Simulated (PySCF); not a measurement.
## Run report: P2, geometry relaxation

- system: P2 (diphosphorus)
- method: PBE0-D3(BJ)/ma-def2-SVP geometry optimisation, gas phase (PySCF 2.14.0)

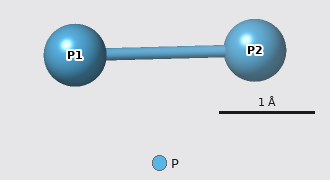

Fig. 1: The starting structure (ball-and-stick view, seen at a tilt; atoms are numbered from 1 in the order of the input). Bond lengths as drawn: P–P 1.92 Å.

**Input file**
```
{"job": {"xc": "PBE0", "basis": "ma-def2-SVP", "d3": "d3bj", "grid": 1, "kind": "geom"}, "charge": 0, "multiplicity": 1}
P      0.963229    -0.006212    -0.005169
P     -0.957715     0.008748    -0.023129
```

The first line tells a small driver script what to run in PySCF; the rest is the geometry in Å.

Launched with:
```bash
OMP_NUM_THREADS=1 python <driver script> task.json out
```

**What the program printed**
```
step   0  E = -682.21896264  max force = 0.019274
step   1  E = -682.21944589  max force = 0.004539
step   2  E = -682.21948136  max force = 0.000599
step   3  E = -682.21948204  max force = 0.000128
optimisation converged
```

**Trajectory as extended XYZ (Å, eV, eV/Å), 4 frames, from step=0 to step=3**
```
2
Properties=species:S:1:pos:R:3:forces:R:3 step=0 energy=-18564.12354
P     0.9632   -0.0062   -0.0052   -0.9911   0.0070  -0.0084
P    -0.9577    0.0088   -0.0231    0.9911  -0.0070   0.0084
2
Properties=species:S:1:pos:R:3:forces:R:3 step=1 energy=-18564.13669
P    -0.8148   -0.3096    0.3579    0.2334   0.0848  -0.1136
P     0.8204    0.3121   -0.3862   -0.2334  -0.0848   0.1136
2
Properties=species:S:1:pos:R:3:forces:R:3 step=2 energy=-18564.13766
P    -0.8127   -0.3081    0.3559    0.0308   0.0079  -0.0214
P     0.8182    0.3106   -0.3842   -0.0308  -0.0079   0.0214
2
Properties=species:S:1:pos:R:3:forces:R:3 step=3 energy=-18564.13768
P    -0.8123   -0.3079    0.3557   -0.0019  -0.0045  -0.0066
P     0.8178    0.3104   -0.3840    0.0019   0.0045   0.0066
```

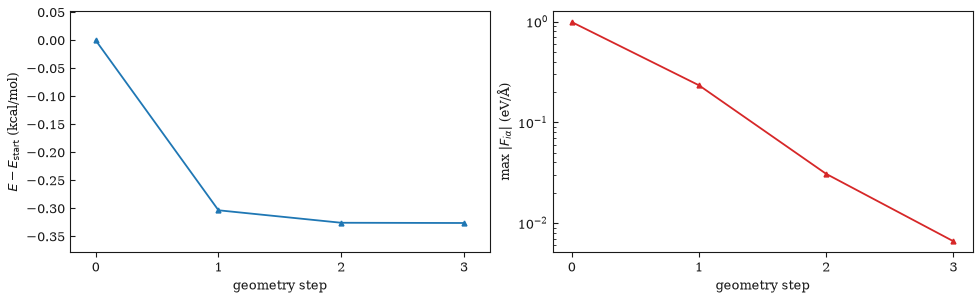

Fig. 2: Progress of the relaxation, step by step (steps are counted from 0). The largest moves after the best rigid fit, 0.014 Å, are those of P1 and P2. Among the contacts that change: P1–P2 1.921 → 1.894 Å. Over 3 geometry steps the energy falls by 0.33 kcal/mol. The largest force component goes from 0.99 to 0.0066 eV/Å. (Atoms are counted from 1 in the order of the input.)

**Summary**

| quantity | value |
| --- | --- |
| outcome | converged |
| total energy | −682.219482 hartree |
| dipole moment | 0.00 D |
| point group | Dinfh |
| hardware | 1 CPU thread, shared host |
| wall time | 1.5 s |
| peak memory | 0.25 GiB |

Hardware: one thread of Arm Neoverse V2. The machine was shared with other jobs.
